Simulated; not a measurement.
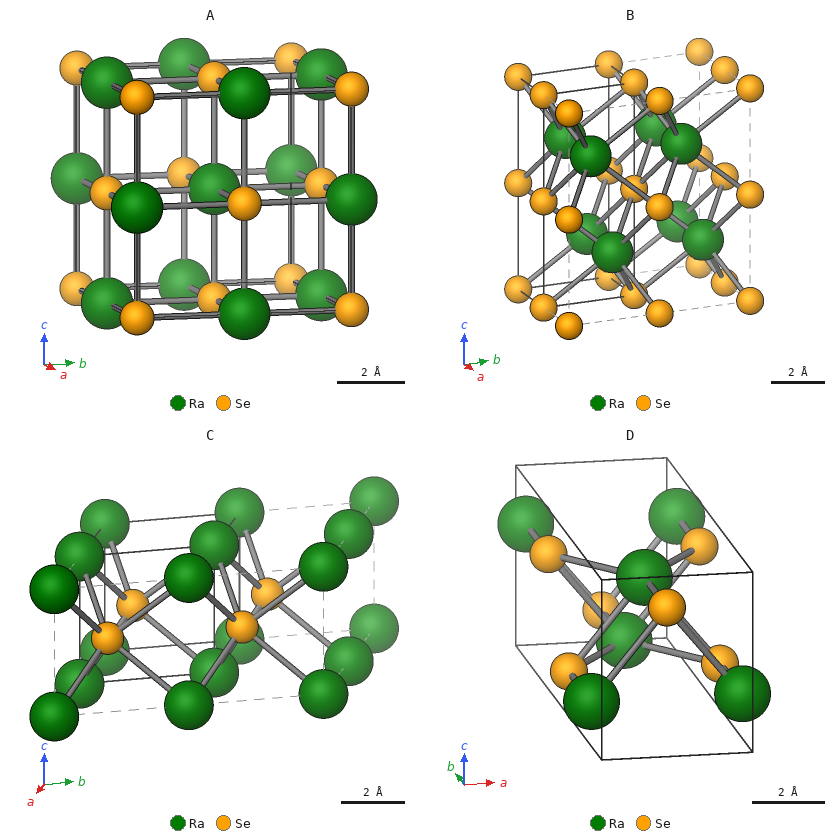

Four structures of RaSe, each relaxed to rest (conventional cells in solid outline, small ones repeated, each panel with its own scale). Method: DFT PBEsol, scalar-relativistic, plane waves, PAW, without spin polarisation.

**What are the structures shown?**

A: rock salt (NaCl type), Fm-3m; B: anti-NiAs type, P6_3/mmc; C: tungsten carbide (WC) type, P-6m2; D: 8 atoms a cell on a base-centred orthorhombic lattice, Cmcm.

**Rank them by energy, lowest first.**

A, then B (+45 meV/atom), D (+91 meV/atom) and C (+111 meV/atom), energies at zero smearing.

**Collect the results in a table.**

| panel | structure | E − E(lowest) (meV/atom) | volume (Å³/atom) | gap (eV) |
| --- | --- | --- | --- | --- |
| A | Fm-3m | 0 | 38.4 | 2.06 |
| B | P6_3/mmc | 45 | 37.7 | 1.66 |
| D | Cmcm | 91 | 35.1 | 1.91 |
| C | P-6m2 | 111 | 37.8 | 1.61 |

**The same structures were relaxed again with PBE. Does the order change?**

No, every level gives the same order.

| panel | PBEsol (meV/atom) | PBE (meV/atom) |
| --- | --- | --- |
| A | 0 | 0 |
| B | 45 | 56 |
| D | 91 | 119 |
| C | 111 | 121 |

Some of these may be structure types tried for this composition rather than known phases, and the most stable form need not be among them. Gaps are taken on the k-mesh, the band path or extra points of each run.

Timing: 8 timed runs behind this (inputs of 2 to 4 atoms) needed 2.5 to 80 s of wall time each (median 22 s), on 2 to 4 threads of various AMD EPYC, Arm Neoverse and Intel Xeon processors (where recorded). Some hosts were shared, and the program was a development build.
